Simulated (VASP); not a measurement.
# 2H-WSe2 monolayer and its bilayer, part 2 of 8

What are the lattice, gap and band positions of 2H-WSe2 monolayer, and what does a second sheet change?

VASP 6.6.1, plane waves and PAW; the level of theory is named at each step.

So far, gap on the k-mesh (eV): step 2 (relaxing the monolayer) 1.64.

## (4) Vacuum level and density of states

Level of this step: PBE with D3(BJ), no spin polarisation; plane waves and PAW (W, Se) (VASP).

A static run writes the electrostatic potential without exchange and correlation (LVHAR), which is flat in the vacuum and gives the level to count from. The dipole correction cancels the field that unlike faces would set up across the vacuum.

Input file INCAR:

```
SYSTEM = WSe2
PREC = Normal
ENCUT = 350
EDIFF = 1E-06
NELM = 120
ISMEAR = 0
SIGMA = 0.03
LREAL = .FALSE.
ALGO = Fast
GGA = PE
IVDW = 12
NBANDS = 15
LASPH = .TRUE.
LORBIT = 11
LWAVE = .FALSE.
LCHARG = .TRUE.
IDIPOL = 3
LDIPOL = .TRUE.
DIPOL = 0.5 0.5 0.5
LVHAR = .TRUE.
LVACPOTAV = .TRUE.
NEDOS = 1500
LELF = .TRUE.
```

Input file POSCAR:

```
WSe2
1.0
    3.2786754165      0.0000000000      0.0000000000
   -1.6393377083      2.8394162015      0.0000000000
    0.0000000000      0.0000000000     22.0000000000
W Se
1 2
Direct
    0.3333333333      0.6666666667      0.5000000000
    0.6666666667      0.3333333333      0.4233974758
    0.6666666667      0.3333333333      0.5766025242
```

Input file KPOINTS:

```
Automatic mesh
0
Gamma
12 12 1
0 0 0
```

Input file KPOINTS_OPT:

```
Line mode
14
Line-mode
Reciprocal
  0.00000000   0.00000000   0.00000000 GAMMA
  0.50000000   0.00000000   0.00000000 M

  0.50000000   0.00000000   0.00000000 M
  0.33333333   0.33333333   0.00000000 K

  0.33333333   0.33333333   0.00000000 K
  0.00000000   0.00000000   0.00000000 GAMMA
```

The projector-augmented-wave data sets are W and Se (PBE family, release 64).

Command:

```sh
$ mpirun -np 4 vasp_std
```

Output:

```text
[banner, memory and clock lines left out]
running    4 mpi-ranks, on    1 nodes
 distrk:  each k-point on    4 cores,    1 groups
 distr:  one band on    1 cores,    4 groups

 POSCAR found type information on POSCAR W Se
 POSCAR found :  2 types and       3 ions
 LDA part: xc-table for (Slater+PW92), standard interpolation
|                                                                             |
|           W    W    AA    RRRRR   N    N  II  N    N   GGGG   !!!           |
|           W    W   A  A   R    R  NN   N  II  NN   N  G    G  !!!           |
|           W    W  A    A  R    R  N N  N  II  N N  N  G       !!!           |
|           W WW W  AAAAAA  RRRRR   N  N N  II  N  N N  G  GGG   !            |
|           WW  WW  A    A  R   R   N   NN  II  N   NN  G    G                |
|           W    W  A    A  R    R  N    N  II  N    N   GGGG   !!!           |
|                                                                             |
|     The number of bands has been changed from the values supplied in        |
|     The orbitals not found in the WAVECAR file will be initialized with     |
|     random numbers, which is usually adequate. For correlated               |
|     calculations, however, you should redo the groundstate calculation.     |
|     I found NBANDS = 15. Now, NBANDS = 16.                                  |
|                                                                             |

 POSCAR, INCAR and KPOINTS ok, starting setup
 FFT: planning ... GRIDC
 FFT: planning ... GRID_SOFT
 FFT: planning ... GRID
 WAVECAR not read
 entering main loop
       N       E                     dE             d eps       ncg     rms          rms(c)
DAV:   1     0.102205008110E+03    0.10221E+03   -0.49362E+03   608   0.606E+02
DAV:   2    -0.111487285677E+02   -0.11335E+03   -0.10431E+03   872   0.145E+02
DAV:   3    -0.224976186885E+02   -0.11349E+02   -0.11239E+02   872   0.549E+01
DAV:   4    -0.226941366337E+02   -0.19652E+00   -0.19588E+00   720   0.877E+00
DAV:   5    -0.226976944134E+02   -0.35578E-02   -0.35571E-02   864   0.104E+00    0.224E+01
RMM:   6    -0.218788920470E+02    0.81880E+00   -0.18206E+00   680   0.668E+00    0.816E+00
RMM:   7    -0.216968656666E+02    0.18203E+00   -0.54325E-01   683   0.427E+00    0.562E+00
RMM:   8    -0.216640232962E+02    0.32842E-01   -0.29216E-01   730   0.296E+00    0.949E-01
RMM:   9    -0.216604796401E+02    0.35437E-02   -0.33889E-02   718   0.161E+00    0.120E+00
RMM:  10    -0.216604502506E+02    0.29389E-04   -0.74017E-03   746   0.374E-01    0.963E-01
RMM:  11    -0.216601756768E+02    0.27457E-03   -0.19875E-03   766   0.233E-01    0.482E-01
RMM:  12    -0.216600269504E+02    0.14873E-03   -0.51656E-04   766   0.117E-01    0.221E-01
RMM:  13    -0.216601202688E+02   -0.93318E-04   -0.17199E-04   781   0.611E-02    0.725E-02
RMM:  14    -0.216605207196E+02   -0.40045E-03   -0.14002E-04   770   0.539E-02    0.787E-02
RMM:  15    -0.216605928439E+02   -0.72124E-04   -0.28733E-05   791   0.229E-02    0.783E-02
RMM:  16    -0.216607034887E+02   -0.11064E-03   -0.12844E-05   734   0.151E-02    0.259E-02
RMM:  17    -0.216607414018E+02   -0.37913E-04   -0.34150E-06   630   0.832E-03    0.167E-02
RMM:  18    -0.216607706321E+02   -0.29230E-04   -0.19335E-06   626   0.518E-03    0.351E-03
RMM:  19    -0.216607723246E+02   -0.16925E-05   -0.36641E-07   487   0.250E-03    0.273E-03
RMM:  20    -0.216607741312E+02   -0.18066E-05   -0.11826E-07   432   0.168E-03    0.418E-03
RMM:  21    -0.216607745530E+02   -0.42182E-06   -0.31381E-08   318   0.115E-03
|                                                                             |
|           W    W    AA    RRRRR   N    N  II  N    N   GGGG   !!!           |
|           W    W   A  A   R    R  NN   N  II  NN   N  G    G  !!!           |
|           W    W  A    A  R    R  N N  N  II  N N  N  G       !!!           |
|           W WW W  AAAAAA  RRRRR   N  N N  II  N  N N  G  GGG   !            |
|           WW  WW  A    A  R   R   N   NN  II  N   NN  G    G                |
|           W    W  A    A  R    R  N    N  II  N    N   GGGG   !!!           |
|                                                                             |
|     Did not find any points to average over, which means that no vacuum     |
|     field-free region was found. Please increase the size of  your cell     |
|     in the dimension of the dipole correction to obtain accurate            |
|     workfunction values.                                                    |
|                                                                             |

   1 F= -.22677603E+02 E0= -.22677603E+02  d E =-.234425E-11
 Start KPOINTS_OPT (optional k-point list driver)
k-point batch [1-19\42]
       N       E                     dE             ncg
DAV:   1    -0.260389003021E+03   -0.61906E+04      616
DAV:   2    -0.228596619590E+04   -0.20256E+04      904
DAV:   3    -0.248948035395E+04   -0.20351E+03      840
DAV:   4    -0.249305074542E+04   -0.35704E+01      696
DAV:   5    -0.249312108020E+04   -0.70335E-01      800
DAV:   6    -0.249312357232E+04   -0.24921E-02      784
DAV:   7    -0.249312368289E+04   -0.11056E-03      872
DAV:   8    -0.249312368537E+04   -0.24794E-05      672
DAV:   9    -0.249312368554E+04   -0.17205E-06      592
[...]
k-point batch [39-42\42]
       N       E                     dE             ncg
DAV:   1     0.702802006385E+04   -0.17550E+03      128
DAV:   2     0.666996160655E+04   -0.35806E+03      176
DAV:   3     0.662433557776E+04   -0.45626E+02      176
DAV:   4     0.662325574820E+04   -0.10798E+01      160
DAV:   5     0.662323397005E+04   -0.21778E-01      160
DAV:   6     0.662323321261E+04   -0.75744E-03      144
DAV:   7     0.662323319351E+04   -0.19103E-04      192
DAV:   8     0.662323319237E+04   -0.11311E-05      120
DAV:   9     0.662323319230E+04   -0.74653E-07      136
```

Run time: 19 s. Hardware: 4 MPI ranks of AMD EPYC 7R43, shared host; peak memory 0.47 GiB; 73 s of CPU time.

From OUTCAR (step 4):

```text
The static configuration has the point symmetry D_3h.

 Found     19 irreducible k-points:

   k-points           NKPTS =     19   k-points in BZ     NKDIM =     19   number of bands    NBANDS=     16

   NELECT =      18.0000    total number of electrons

 E-fermi :  -1.9424

 k-point     1 :       0.0000    0.0000    0.0000
  band No.  band energies     occupation
    ...
      5      -4.3621      2.00000
      6      -4.3392      2.00000
      7      -3.2247      2.00000
      8      -3.2247      2.00000
      9      -2.5216      2.00000
     10       0.9490      0.00000
     11       0.9490      0.00000
     12       1.1003      0.00000
     13       1.1003      0.00000
     14       2.2084      0.00000
    ...

 k-point     2 :       0.0833   -0.0000    0.0000
  band No.  band energies     occupation
    ...
      5      -4.5545      2.00000
      6      -4.2587      2.00000
      7      -3.4045      2.00000
      8      -3.2127      2.00000
      9      -2.5437      2.00000
     10       0.6286      0.00000
     11       0.6976      0.00000
     12       0.9617      0.00000
     13       1.1276      0.00000
     14       2.5139      0.00000
    ...

 Edisp (eV)   -1.01683

  Total       0.00022     0.00022    -0.09779    -0.00000     0.00000     0.00000
  in kB       0.00171     0.00171    -0.76501    -0.00000     0.00000     0.00000
  external pressure =       -0.25 kB  Pullay stress =        0.00 kB

 POSITION                                       TOTAL-FORCE (eV/Angst)
 -----------------------------------------------------------------------------------
     -0.00000      1.89294     11.00000        -0.000000      0.000000      0.000000
      1.63934      0.94647      9.31474        -0.000000      0.000000      0.008614
      1.63934      0.94647     12.68526         0.000000     -0.000000     -0.008614
 -----------------------------------------------------------------------------------
    total drift:                                0.000001     -0.000001      0.000000

  FREE ENERGIE OF THE ION-ELECTRON SYSTEM (eV)
  ---------------------------------------------------
  free  energy   TOTEN  =       -22.6776034557 eV

  energy  without entropy=      -22.6776034557  energy(sigma->0) =      -22.67760346

 vacuum level on the upper side and lower side of the slab         2.989         2.989

[... 11 parts as in an earlier step ...]

[... 3 further parts left out ...]
```

This step gave:

```yaml
fermi_energy: -1.942 eV
least_gap_on_mesh_and_path: 1.640 eV
least_direct_gap_on_mesh_and_path: 1.682 eV
vacuum_levels: 2.989, 2.989 eV
ionisation_potentials_of_the_upper_and_lower_face: 5.060, 5.060 eV
electron_affinities_of_the_upper_and_lower_face: 3.421, 3.421 eV
```

Electronic bands along the path, in eV, zero at the valence-band top; v1 is the highest filled band, c1 the lowest empty one:

```
point     v4     v3     v2     v1    c1    c2    c3    c4
    Γ  -2.27  -1.15  -1.15  -0.45  3.02  3.02  3.17  3.17
    M  -2.96  -2.21  -1.02  -0.84  2.47  2.79  3.74  4.41
    K  -3.74  -3.35  -2.40   0.00  1.68  2.75  3.52  5.02
    Γ  -2.27  -1.15  -1.15  -0.45  3.02  3.02  3.17  3.17
```

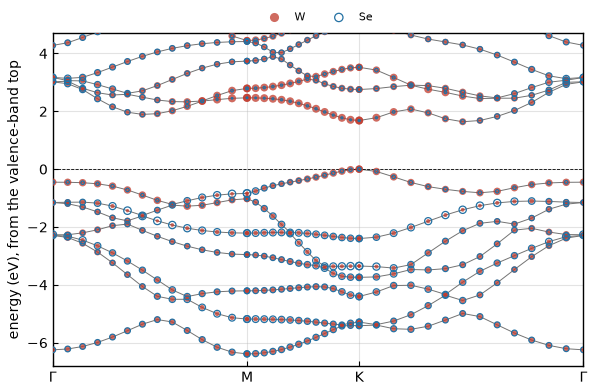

Electronic bands along the path; dots are coloured as in the legend, and their area grows with the weight.

Zero at the Fermi level. Table of planar average of the electrostatic potential by height:

| height (Å) | planar average of the electrostatic potential (eV) |
| --- | --- |
| 0 | 4.93 |
| 1 | 4.93 |
| 2 | 4.93 |
| 3 | 4.93 |
| 4 | 4.93 |
| 5 | 4.93 |
| 6 | 4.93 |
| 7 | 4.88 |
| 8 | 3.86 |
| 9 | -9.09 |
| 10 | -6.41 |
| 11 | -8.96 |
| 12 | -6.41 |
| 13 | -9.09 |
| 14 | 3.86 |
| 15 | 4.88 |
| 16 | 4.93 |
| 17 | 4.93 |
| 18 | 4.93 |
| 19 | 4.93 |
| 20 | 4.93 |
| 21 | 4.93 |

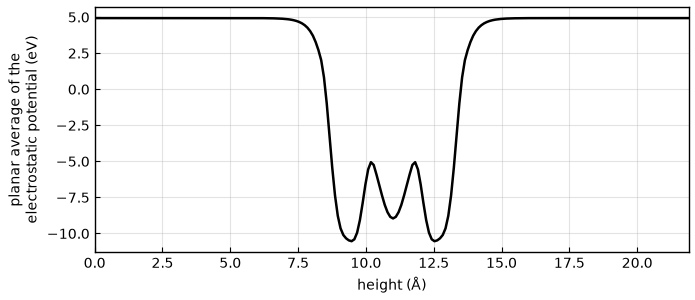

Planar average of the electrostatic potential against height.

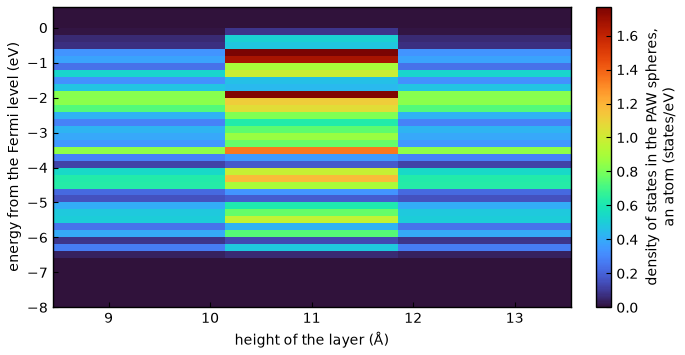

Density of states in the PAW spheres, an atom over height of the layer and energy from the Fermi level.

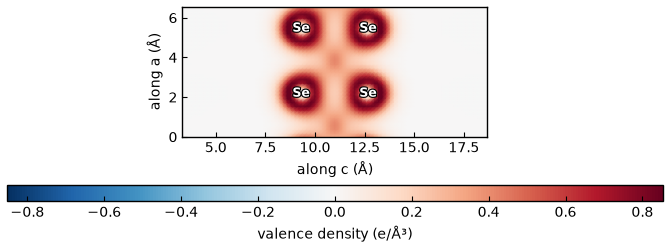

Valence density in the ca plane at fractional y = 0.333, with atoms of Se within 0.2 Å of it. It is the smooth field of the valence electrons, not physical close to the nuclei. The far vacuum is left out of the map.

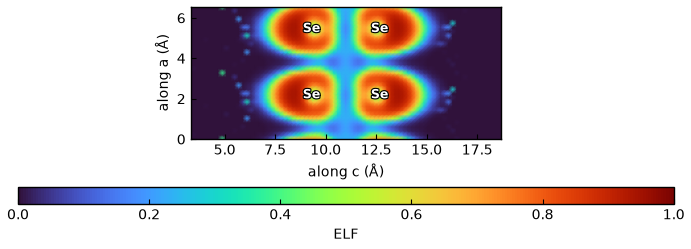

ELF in the ca plane at fractional y = 0.333, with atoms of Se within 0.2 Å of it. It is the smooth field of the valence electrons, not physical close to the nuclei. The far vacuum is left out of the map.

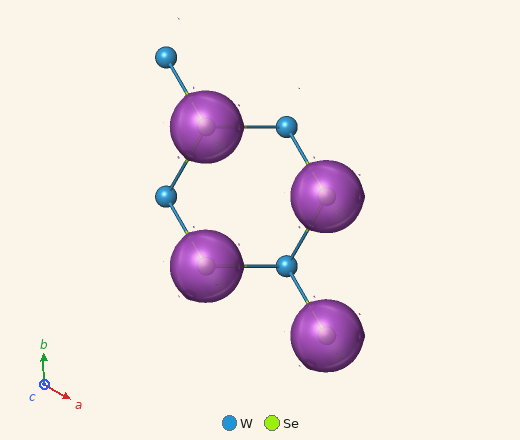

Surface of ELF = 0.85. 2×2×1 cells are drawn.

The map of layer states is cut here 0.5 eV above the Fermi level, so it leaves out the states above that.

The vacuum level lies 5.06 eV above the highest filled level at the upper face; both faces agree, as the slab has next to no dipole.

The program found no field-free point at its default tolerance, but its printed level agrees with the flat part of the planar average.

## (5) The slab in a field, field -0.1

A field across the slab, with the atoms held, gives the electronic response: the dipole changes linearly with the field, and the energy has a linear term from the slab's own dipole and a quadratic one from its polarisability.

INCAR: that of step 4 with these lines changed.

```diff
@@ -15,3 +15,4 @@
 LWAVE = .FALSE.
-LCHARG = .TRUE.
+LCHARG = .FALSE.
+KPAR = 4
 IDIPOL = 3
@@ -19,5 +20,2 @@
 DIPOL = 0.5 0.5 0.5
-LVHAR = .TRUE.
-LVACPOTAV = .TRUE.
-NEDOS = 1500
-LELF = .TRUE.
+EFIELD = -0.1
```

POSCAR is that of step 4.

KPOINTS is that of step 4.

Command:

```sh
$ mpirun -np 4 vasp_std
```

Output:

```text
[... set-up lines as in an earlier step ...]
 entering main loop
       N       E                     dE             d eps       ncg     rms          rms(c)
DAV:   1     0.103590337892E+03    0.10359E+03   -0.49761E+03   578   0.644E+02
DAV:   2    -0.117540166336E+02   -0.11534E+03   -0.10775E+03   932   0.148E+02
DAV:   3    -0.225236230057E+02   -0.10770E+02   -0.10690E+02   801   0.551E+01
DAV:   4    -0.227055794561E+02   -0.18196E+00   -0.18128E+00   731   0.874E+00
DAV:   5    -0.227093827122E+02   -0.38033E-02   -0.38020E-02   759   0.112E+00    0.224E+01
RMM:   6    -0.218773598509E+02    0.83202E+00   -0.19057E+00   627   0.725E+00    0.810E+00
RMM:   7    -0.216938362946E+02    0.18352E+00   -0.58353E-01   618   0.468E+00    0.565E+00
RMM:   8    -0.216652107730E+02    0.28626E-01   -0.32008E-01   664   0.325E+00    0.105E+00
RMM:   9    -0.216617954822E+02    0.34153E-02   -0.37909E-02   664   0.179E+00    0.118E+00
RMM:  10    -0.216617067336E+02    0.88749E-04   -0.93504E-03   695   0.430E-01    0.101E+00
RMM:  11    -0.216615111555E+02    0.19558E-03   -0.26118E-03   715   0.272E-01    0.478E-01
RMM:  12    -0.216614555842E+02    0.55571E-04   -0.62414E-04   714   0.132E-01    0.248E-01
RMM:  13    -0.216615365352E+02   -0.80951E-04   -0.20433E-04   742   0.637E-02    0.101E-01
RMM:  14    -0.216619208854E+02   -0.38435E-03   -0.11655E-04   704   0.537E-02    0.579E-02
RMM:  15    -0.216620365411E+02   -0.11566E-03   -0.37002E-05   723   0.268E-02    0.759E-02
RMM:  16    -0.216621323708E+02   -0.95830E-04   -0.15667E-05   674   0.161E-02    0.405E-02
RMM:  17    -0.216621766842E+02   -0.44313E-04   -0.42865E-06   575   0.850E-03    0.191E-02
RMM:  18    -0.216622079317E+02   -0.31248E-04   -0.19268E-06   552   0.565E-03    0.234E-03
RMM:  19    -0.216622135451E+02   -0.56134E-05   -0.64536E-07   501   0.330E-03    0.244E-03
RMM:  20    -0.216622149446E+02   -0.13995E-05   -0.10604E-07   305   0.162E-03    0.210E-03
RMM:  21    -0.216622158723E+02   -0.92766E-06   -0.76417E-08   340   0.152E-03
   1 F= -.22679045E+02 E0= -.22679045E+02  d E =-.592678E-17
```

Elapsed: 12 s, on 4 MPI ranks; peak memory 0.64 GiB.

From OUTCAR (step 5):

```text
   NELECT =      18.0000    total number of electrons

 dipolmoment           0.000000      0.000000     -0.028795 electrons x Angstroem

 E-fermi :  -1.9038

 k-point     1 :       0.0000    0.0000    0.0000
  band No.  band energies     occupation
    ...
      5      -4.3626      2.00000
      6      -4.3398      2.00000
      7      -3.2251      2.00000
      8      -3.2251      2.00000
      9      -2.5220      2.00000
     10       0.9483      0.00000
     11       0.9483      0.00000
     12       1.1001      0.00000
     13       1.1001      0.00000
     14       2.1214      0.00000
    ...

 Edisp (eV)   -1.01683

  Total       0.00125     0.00125    -0.09957    -0.00000     0.00000    -0.00000
  in kB       0.00978     0.00978    -0.77888    -0.00000     0.00000    -0.00000
  external pressure =       -0.25 kB  Pullay stress =        0.00 kB

 POSITION                                       TOTAL-FORCE (eV/Angst)
 -----------------------------------------------------------------------------------
     -0.00000      1.89294     11.00000        -0.000000     -0.000000     -0.008567
      1.63934      0.94647      9.31474        -0.000000      0.000000      0.012778
      1.63934      0.94647     12.68526         0.000000     -0.000000     -0.004211
 -----------------------------------------------------------------------------------
    total drift:                                0.000001     -0.000001      0.000255

  FREE ENERGIE OF THE ION-ELECTRON SYSTEM (eV)
  ---------------------------------------------------
  free  energy   TOTEN  =       -22.6790447750 eV

  energy  without entropy=      -22.6790447750  energy(sigma->0) =      -22.67904478

 vacuum level on the upper side and lower side of the slab         3.609         2.075

[... 8 parts as in an earlier step ...]

[... 9 further parts left out ...]
```

Numbers from this step:

* Fermi energy: -1.904 eV
* dipole moment: 0, 0, -0.02880 e·Å
* gap on the k-mesh: 1.644 eV

VASP counts the dipole in electrons times Å, so a positive number points the physical dipole along −c. A positive EFIELD is likewise a physical field along −c.

Energy at zero smearing: -22.67904 eV.

## (6) The slab in a field, field 0.1

INCAR: that of step 5 with these lines changed.

```diff
@@ -20,2 +20,2 @@
 DIPOL = 0.5 0.5 0.5
-EFIELD = -0.1
+EFIELD = 0.1
```

POSCAR is that of step 5.

KPOINTS is that of step 5.

Command:

```sh
$ mpirun -np 4 vasp_std
```

Output:

```text
[... set-up lines as in an earlier step ...]
 entering main loop
       N       E                     dE             d eps       ncg     rms          rms(c)
DAV:   1     0.103467191485E+03    0.10347E+03   -0.49772E+03   578   0.644E+02
DAV:   2    -0.114110986480E+02   -0.11488E+03   -0.10709E+03   886   0.149E+02
DAV:   3    -0.225086534649E+02   -0.11098E+02   -0.11005E+02   822   0.562E+01
DAV:   4    -0.227055099844E+02   -0.19686E+00   -0.19605E+00   725   0.909E+00
[...]
RMM:  19    -0.216622135622E+02   -0.55671E-05   -0.67754E-07   501   0.334E-03    0.234E-03
RMM:  20    -0.216622150338E+02   -0.14716E-05   -0.11642E-07   316   0.169E-03    0.237E-03
RMM:  21    -0.216622158751E+02   -0.84127E-06   -0.71165E-08   330   0.149E-03
   1 F= -.22679045E+02 E0= -.22679045E+02  d E =-.410012E-17
```

The job ended after 12 s (4 MPI ranks; peak memory 0.66 GiB).

OUTCAR, selected parts (step 6):

```text
 Edisp (eV)   -1.01683

  Total       0.00125     0.00125    -0.09958    -0.00000     0.00000    -0.00000
  in kB       0.00979     0.00979    -0.77896    -0.00000     0.00000    -0.00000
  external pressure =       -0.25 kB  Pullay stress =        0.00 kB

 POSITION                                       TOTAL-FORCE (eV/Angst)
 -----------------------------------------------------------------------------------
     -0.00000      1.89294     11.00000        -0.000000      0.000000      0.008574
      1.63934      0.94647      9.31474         0.000000     -0.000000      0.004186
      1.63934      0.94647     12.68526         0.000000      0.000000     -0.012760
 -----------------------------------------------------------------------------------
    total drift:                                0.000002     -0.000001     -0.000267

  FREE ENERGIE OF THE ION-ELECTRON SYSTEM (eV)
  ---------------------------------------------------
  free  energy   TOTEN  =       -22.6790447778 eV

  energy  without entropy=      -22.6790447778  energy(sigma->0) =      -22.67904478

[... 2 parts as in an earlier step ...]

[... 1 further part left out ...]
[key lines of the parts left out:]
E-fermi :  -1.9028
```

Numbers from this step:

```yaml
fermi_energy: -1.903 eV
dipole_moment: 0, 0, 0.02880 e·Å
```

Energy at zero smearing: -22.67904 eV.

[end of part 2 of 8]

[Lines on the potential files, build, host, timing and source positions are cut from VASP's logs without a mark.]

[Logs are printed without paths, hosts, clocks, repeated set-up lines and the standing remarks that a program may print on its own settings, such as how far it seeks lower states.]

[Hosts, paths, dates, database ids (printed as entryN), source tags and the programs' standing remarks are cut or masked in the printed files.]

[Runs that stopped without an error message from VASP are left out.]

[In band tables of VASP the shares of atoms and orbitals are scaled to a sum of 1 inside the atoms' spheres.]
